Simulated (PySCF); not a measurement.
**Polarizability calculation of CH5FOSi**

- system: CH5FOSi, SMILES C[SiH](O)F
- method: HF/aug-cc-pVDZ, RHF (PySCF 2.14.0)

The geometry comes from this level: PBE0-D4/def2-TZVP.

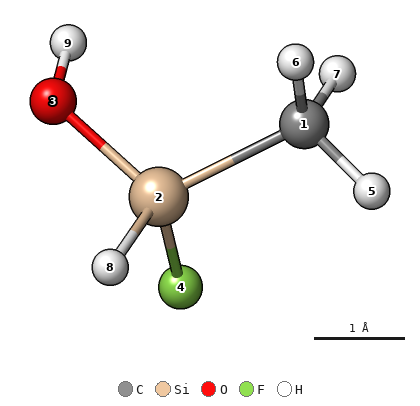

**Figure 1.** The structure (ball-and-stick view, seen at a tilt; atoms are numbered from 1 in the order of the input).

**The input (calc.py)**
```python
# C[SiH](O)F
import numpy
from pyscf import gto
from pyscf.prop.polarizability import rhf

mol = gto.M(
    atom='''
C       -1.059200       0.382700       0.202100
Si       0.598700      -0.059400      -0.491700
O        1.699800      -0.426000       0.658800
F        0.386100      -1.319200      -1.457200
H       -1.759300       0.624200      -0.601500
H       -0.982100       1.251700       0.860100
H       -1.484000      -0.445000       0.776700
H        1.214000       1.018000      -1.292600
H        1.474600      -1.073100       1.328200
''',
    charge=0,
    max_memory=1860,
    verbose=4,
    basis='aug-cc-pvdz',
)

mf = mol.RHF()
mf.conv_tol = 1e-06
mf.kernel()

etot = mf.e_tot
print('Final energy', etot)
pol = rhf.Polarizability(mf)
alpha = pol.polarizability()
print('isotropic polarizability %.4f bohr^3' % (numpy.trace(alpha) / 3))
alpha_w = pol.polarizability_with_freq(freq=0.0774)
beta = pol.hyper_polarizability()
```

Run as:
```bash
OMP_NUM_THREADS=1 python calc.py
```

**Log**
```
PySCF version 2.14.0

[INPUT] num. atoms = 9
[INPUT] num. electrons = 42
[INPUT] charge = 0
[INPUT] spin (= nelec alpha-beta = 2S) = 0
[INPUT] symmetry False subgroup None
[INPUT] Mole.unit = angstrom
[INPUT] Symbol           X                Y                Z      unit          X                Y                Z       unit  Magmom
[INPUT]  1 C     -1.059200000000   0.382700000000   0.202100000000 AA   -2.001597911139   0.723198187871   0.381913649775 Bohr   0.0
[INPUT]  2 Si     0.598700000000  -0.059400000000  -0.491700000000 AA    1.131379030777  -0.112249731799  -0.929178335449 Bohr   0.0
[INPUT]  3 O      1.699800000000  -0.426000000000   0.658800000000 AA    3.212156466536  -0.805023329065   1.244951570863 Bohr   0.0
[INPUT]  4 F      0.386100000000  -1.319200000000  -1.457200000000 AA    0.729623256695  -2.492926703526  -2.753708908716 Bohr   0.0
[INPUT]  5 H     -1.759300000000   0.624200000000  -0.601500000000 AA   -3.324595170947   1.179567046954  -1.136670263926 Bohr   0.0
[INPUT]  6 H     -0.982100000000   1.251700000000   0.860100000000 AA   -1.855900026935   2.365370190118   1.625353439738 Bohr   0.0
[INPUT]  7 H     -1.484000000000  -0.445000000000   0.776700000000 AA   -2.804353568855  -0.840928125431   1.467750280950 Bohr   0.0
[INPUT]  8 H      1.214000000000   1.018000000000  -1.292600000000 AA    2.294127515222   1.923741194807  -2.442659988613 Bohr   0.0
[INPUT]  9 H      1.474600000000  -1.073100000000   1.328200000000 AA    2.786590143284  -2.027865104271   2.509934238647 Bohr   0.0

nuclear repulsion = 183.33019629048
number of shells = 57
number of NR pGTOs = 210
number of NR cGTOs = 141
basis = aug-cc-pvdz
ecp = {}

******** <class 'pyscf.scf.hf.RHF'> ********
method = RHF
initial guess = minao
damping factor = 0
level_shift factor = 0
DIIS = <class 'pyscf.scf.diis.CDIIS'>
diis_start_cycle = 1
diis_space = 8
diis_damp = 0
SCF conv_tol = 1e-06
SCF conv_tol_grad = None
SCF max_cycles = 50
direct_scf = True
direct_scf_tol = 1e-13
Set gradient conv threshold to 0.001
Initial guess from minao.
init E= -504.35623054803
  HOMO = -0.343637988199662  LUMO = 0.0198908708613628  gap/eV = 9.89212
cycle= 1 E= -504.078698869608  delta_E= 0.278  |g|= 0.626  |ddm|= 3.36
  HOMO = -0.446408524521734  LUMO = 0.0270066827920035  gap/eV = 12.88228
cycle= 2 E= -504.140797997629  delta_E= -0.0621  |g|= 0.359  |ddm|= 0.808
  HOMO = -0.457372071332688  LUMO = 0.0296385240468524  gap/eV = 13.25223
cycle= 3 E= -504.16292415188  delta_E= -0.0221  |g|= 0.0484  |ddm|= 0.262
  HOMO = -0.454639901746336  LUMO = 0.0308914703761269  gap/eV = 13.21198
cycle= 4 E= -504.163687907333  delta_E= -0.000764  |g|= 0.00802  |ddm|=  0.1
  HOMO = -0.455991143545081  LUMO = 0.0308423295115139  gap/eV = 13.24741
cycle= 5 E= -504.163715613813  delta_E= -2.77e-05  |g|= 0.00235  |ddm|= 0.0207
  HOMO = -0.456076881355101  LUMO = 0.0308514118362995  gap/eV = 13.24999
cycle= 6 E= -504.163717553028  delta_E= -1.94e-06  |g|= 0.000984  |ddm|= 0.00431
  HOMO = -0.456140255645599  LUMO = 0.0308581541746431  gap/eV = 13.25190
cycle= 7 E= -504.163717866806  delta_E= -3.14e-07  |g|= 0.000186  |ddm|= 0.00153
  HOMO = -0.456152311138645  LUMO = 0.030860529330579  gap/eV = 13.25229
Extra cycle  E= -504.163717883062  delta_E= -1.63e-08  |g|= 8.73e-05  |ddm|= 0.000324
converged SCF energy = -504.163717883062
Final energy -504.16371788306185
Isotropic polarizability 38.0084282408
Polarizability anisotropy 3.69773711586
isotropic polarizability 38.0084 bohr^3
```

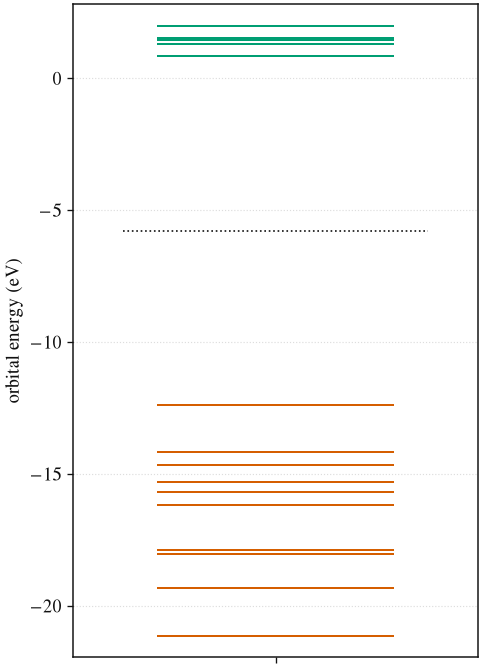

**Figure 2.** Orbital energies near the frontier; the dotted line parts filled from empty levels, and levels within 0.02 eV of each other stand side by side. Highest filled −12.41 eV, lowest empty 0.84 eV, 13.25 eV apart.

**Key numbers**

| quantity | value |
| --- | --- |
| outcome | converged |
| total energy | −504.163718 hartree |
| basis functions | 141 |
| HOMO | −12.41 eV |
| LUMO | 0.84 eV |
| dipole moment | 2.27 D |
| hardware | 1 thread of Intel Xeon @ 2.50GHz (Skylake/Cascade Lake), 189 GiB of memory available, shared host |
| wall time | 8 min |
| peak memory | 0.5 GiB |
